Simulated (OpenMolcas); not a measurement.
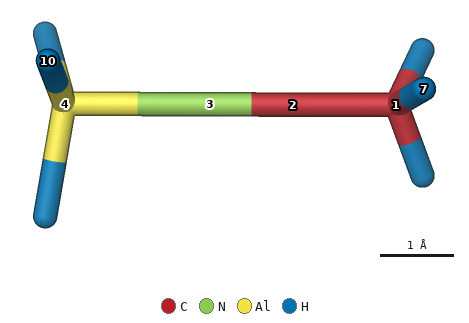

**Figure 1.** The structure (stick view, seen at a tilt; atoms are numbered from 1 in the order of the input). Sticks mark near contacts. Bond lengths as drawn: Al–H 1.60 Å, Al–N 2.02 Å, C–C 1.44 Å, C–H 1.09 Å and C–N 1.14 Å.

**Single-point calculation, with input and output: C2H6AlN (part 1 of 3)**

- system: C2H6AlN, SMILES CC#[N+][AlH3-]
- method: CASSCF/ANO-RCC-VDZP, DKH2 (OpenMolcas 26.06)

The geometry comes from this level: PBE0-D4/def2-TZVP.

Input:
```
&gateway
 coord = coord.xyz
 basis = ANO-RCC-MB
 group = NoSym

&seward

&rasscf
 fileorb = $CurrDir/step1.LocOrb
 alter = 2
 1 9 19
 1 20 22
 spin = 1
 nactel = 2 0 0
 inactive = 18
 ras2 = 2
 orblisting = Nothing
>>> COPY $Project.RunFile RUNFIL1
>>> COPY $Project.RasOrb INPORB

&gateway
 coord = coord.xyz
 basis = ANO-RCC-VDZP
 group = NoSym
 ricd

&seward
>>> COPY $Project.RunFile RUNFIL2

&expbas

&rasscf
 fileorb = $Project.ExpOrb
 spin = 1
 nactel = 2 0 0
 inactive = 18
 ras2 = 2
 orblisting = Nothing
 orbappear = Compact
```

File coord.xyz:
```
10

C     -0.999500     1.544300    -1.216600
C     -0.344500     0.533500    -0.424400
N      0.175300    -0.267700     0.204000
Al     1.099600    -1.682300     1.317900
H     -1.498900     2.258500    -0.560000
H     -1.738400     1.077100    -1.869700
H     -0.261100     2.069000    -1.825000
H      0.538100    -2.991100     0.588600
H      0.491000    -1.317100     2.752000
H      2.621300    -1.275300     1.036200
```

Run as:
```bash
export MOLCAS_MEM=1860
pymolcas step2.input > step2.log
```

Log:
```
--- Start Module: gateway ---

                                              &GATEWAY

                       available to each process: 1.9 GB of memory, 1 thread

++    Symmetry information:
      ---------------------

                    Character Table for C1

                             E
                    a        1  x, y, xy, Rz, z, xz, Ry, yz, Rx, I
--

++    Basis set information:
      ----------------------

      Basis set label: C.ANO-RCC...2S1P.

      Electronic valence basis set:
      ------------------
      Associated Effective Charge   6.000000 au
      Associated Actual Charge      6.000000 au
      Nuclear Model: Point charge

      Shell  nPrim  nBasis  Cartesian Spherical Contaminant
         s      14       2        X
         p       9       1        X

      Basis set label: N.ANO-RCC...2S1P.

      Electronic valence basis set:
      ------------------
      Associated Effective Charge   7.000000 au
      Associated Actual Charge      7.000000 au
      Nuclear Model: Point charge

      Shell  nPrim  nBasis  Cartesian Spherical Contaminant
         s      14       2        X
         p       9       1        X

      Basis set label: AL.ANO-RCC...3S2P.

      Electronic valence basis set:
      ------------------
      Associated Effective Charge  13.000000 au
      Associated Actual Charge     13.000000 au
      Nuclear Model: Point charge

      Shell  nPrim  nBasis  Cartesian Spherical Contaminant
         s      17       3        X
         p      12       2        X

      Basis set label: H.ANO-RCC...1S.

      Electronic valence basis set:
      ------------------
      Associated Effective Charge   1.000000 au
      Associated Actual Charge      1.000000 au
      Nuclear Model: Point charge

      Shell  nPrim  nBasis  Cartesian Spherical Contaminant
         s       8       1        X
--

++    Molecular structure info:
      -------------------------

                    ************************************************
                    **** Cartesian Coordinates / bohr, angstrom ****
                    ************************************************

     Center  Label                x              y              z                     x              y              z
        1      C1              -1.888781       2.918304      -2.299041             -0.999500       1.544300      -1.216600
        2      C2              -0.651011       1.008169      -0.802000             -0.344500       0.533500      -0.424400
        3      N3               0.331269      -0.505880       0.385504              0.175300      -0.267700       0.204000
        4      AL4              2.077943      -3.179086       2.490470              1.099600      -1.682300       1.317900
        5      H5              -2.832510       4.267946      -1.058247             -1.498900       2.258500      -0.560000
        6      H6              -3.285100       2.035424      -3.533221             -1.738400       1.077100      -1.869700
        7      H7              -0.493407       3.909843      -3.448750             -0.261100       2.069000      -1.825000
        8      H8               1.016862      -5.652360       1.112293              0.538100      -2.991100       0.588600
        9      H9               0.927856      -2.488958       5.200526              0.491000      -1.317100       2.752000
       10      H10              4.953539      -2.409968       1.958134              2.621300      -1.275300       1.036200

                    ***************************************
                    *    InterNuclear Distances / bohr    *
                    ***************************************

               1 C1            2 C2            3 N3            4 AL4           5 H5            6 H6
    1 C1       0.000000
    2 C2       2.724303        0.000000
    3 N3       4.884715        2.160412        0.000000
    4 AL4      8.709333        5.985036        3.824629        0.000000
    5 H5       2.061972        3.930745        5.906211        9.600221        0.000000
    6 H6       2.062131        3.931062        5.907009        9.604072        3.363702        0.000000
    7 H7       2.062050        3.930629        5.905947        9.598912        3.363651        3.363648
    8 H8       9.671413        7.128040        5.242568        3.023632       10.860082        9.959402
    9 H9       9.665166        7.124117        5.241465        3.023803        9.948284       10.700344
   10 H10      9.660816        7.121304        5.240620        3.023901       10.691850       10.853187

               7 H7            8 H8            9 H9           10 H10
    7 H7       0.000000
    8 H8      10.701390        0.000000
    9 H9      10.852402        5.169979        0.000000
   10 H10      9.942014        5.169718        5.169669        0.000000

                    *******************************************
                    *    InterNuclear Distances / angstrom    *
                    *******************************************

               1 C1            2 C2            3 N3            4 AL4           5 H5            6 H6
    1 C1       0.000000
    2 C2       1.441639        0.000000
    3 N3       2.584880        1.143241        0.000000
    4 AL4      4.608781        3.167144        2.023906        0.000000
    5 H5       1.091149        2.080061        3.125432        5.080218        0.000000
    6 H6       1.091233        2.080228        3.125855        5.082256        1.779994        0.000000
    7 H7       1.091190        2.079999        3.125292        5.079525        1.779967        1.779966
    8 H8       5.117892        3.771996        2.774247        1.600037        5.746908        5.270289
    9 H9       5.114586        3.769920        2.773664        1.600127        5.264405        5.662378
   10 H10      5.112284        3.768432        2.773217        1.600180        5.657883        5.743259

               7 H7            8 H8            9 H9           10 H10
    7 H7       0.000000
    8 H8       5.662932        0.000000
    9 H9       5.742844        2.735835        0.000000
   10 H10      5.261087        2.735697        2.735671        0.000000

                    **************************************
                    *    Valence Bond Angles / degree    *
                    **************************************
                          Atom centers                 Phi
                      2 C2       1 C1       5 H5       109.65
                      2 C2       1 C1       6 H6       109.65
                      2 C2       1 C1       7 H7       109.64
                      5 H5       1 C1       6 H6       109.30
                      5 H5       1 C1       7 H7       109.30
                      6 H6       1 C1       7 H7       109.29
                      1 C1       2 C2       3 N3       179.97

           ***************************************************************
           *              Valence Dihedral Angles / degree               *
           ***************************************************************
                    Atom centers                       Phi1     Phi2     Theta
           3 N3       2 C2       1 C1       5 H5        179.97   109.65   -69.97
           3 N3       2 C2       1 C1       6 H6        179.97   109.65   170.02
           3 N3       2 C2       1 C1       7 H7        179.97   109.64    50.03
--

            Nuclear Potential Energy            131.58428350 au

--- Stop Module: gateway /rc=_RC_ALL_IS_WELL_ ---

--- Start Module: seward ---

                                              &SEWARD

                       available to each process: 1.9 GB of memory, 1 thread

               SEWARD will generate:
                  Multipole Moment integrals up to order  2
                  Kinetic Energy integrals
                  Nuclear Attraction integrals (point charge)
                  One-Electron Hamiltonian integrals
                  Velocity integrals
                  Relativistic Douglas-Kroll-Hess integrals:
                    - Parametrization         : EXP
                    - DKH order of Hamiltonian: 2
                    - DKH order of Properties : 0
                         - multipole moment operators
                         - electric potential operators
                         - contact operators
                  Orbital angular momentum around (  0.4296  -0.6488   0.5014 )
                  Velocity quadrupole around (  0.4296  -0.6488   0.5014 )
                  Atomic mean-field integrals
                  Two-Electron Repulsion integrals

                   Integrals are discarded if absolute value <: 1.00E-14
                   Integral cutoff threshold is set to       <: 1.00E-16

            Nuclear Potential Energy            131.58428350 au

      Basis set specifications :
      Symmetry species         a
      Basis functions           30

--- Stop Module: seward /rc=_RC_ALL_IS_WELL_ ---
--- Module seward spent 1 second ---

--- Start Module: rasscf ---

                                              &RASSCF

                       available to each process: 1.9 GB of memory, 1 thread

      Header of the ONEINT file:
      --------------------------

      OrdInt status: non-squared

      Cartesian coordinates in angstrom:
      -----------------------------------------------------
      No.  Label        X            Y            Z
      -----------------------------------------------------
       1   C1        -0.99950000   1.54430000  -1.21660000
       2   C2        -0.34450000   0.53350000  -0.42440000
       3   N3         0.17530000  -0.26770000   0.20400000
       4   AL4        1.09960000  -1.68230000   1.31790000
       5   H5        -1.49890000   2.25850000  -0.56000000
       6   H6        -1.73840000   1.07710000  -1.86970000
       7   H7        -0.26110000   2.06900000  -1.82500000
       8   H8         0.53810000  -2.99110000   0.58860000
       9   H9         0.49100000  -1.31710000   2.75200000
      10   H10        2.62130000  -1.27530000   1.03620000
      -----------------------------------------------------
      Nuclear repulsion energy =  131.58428350

++    Wave function specifications:
      -----------------------------

      Number of closed shell electrons          36
      Number of electrons in active shells       2
      Max number of holes in RAS1 space          0
      Max nr of electrons in RAS3 space          0
      Number of inactive orbitals               18
      Number of active orbitals                  2
      Number of secondary orbitals              10
      Spin quantum number                      0.0
      State symmetry                             1
--

++    Orbital specifications:
      -----------------------

      Symmetry species                           1
                                                 a
      Frozen orbitals                            0
      Inactive orbitals                         18
      Active orbitals                            2
      RAS1 orbitals                              0
      RAS2 orbitals                              2
      RAS3 orbitals                              0
      Secondary orbitals                        10
      Deleted orbitals                           0
      Number of basis functions                 30
--

++    CI expansion specifications:
      ----------------------------

      Number of CSFs                             3
      Number of spin combinations                3
      Number of determinants                     4
      Number of root(s) required                 1
      Root chosen for geometry opt.              1
      CI root used                               1

      highest root included in the CI            1
      max. size of the explicit Hamiltonian      3
--

++    Optimization specifications:
      ----------------------------

      RASSCF algorithm: Conventional
      Maximum number of macro iterations       200
      Maximum number of SX iterations          100
      Threshold for RASSCF energy            1.000E-08
      Threshold for max MO rotation          1.000E-01
      Threshold for max BLB element          1.000E-04
      Level shift parameter                  5.000E-01
      Make Quasi-Newton update
--

      The MO-coefficients are taken from the file:
      step1.LocOrb
      Title:Localised orbitals

      Total molecular charge    0.00

      Molecular orbitals exchanged:
        In symmetry  1 :   9  19
        In symmetry  1 :  20  22

      ************************************************************************************************************************
      *                                            Wave function control section                                             *
      ************************************************************************************************************************

                                         RASSCF iterations: Energy and convergence statistics
                                         ----------------------------------------------------
```

Time and hardware: the OpenMolcas run behind this (10 atoms in its input) took 7.8 s on one thread of Intel Xeon 6975P-C (Granite Rapids). The host was shared, so the time is rough.
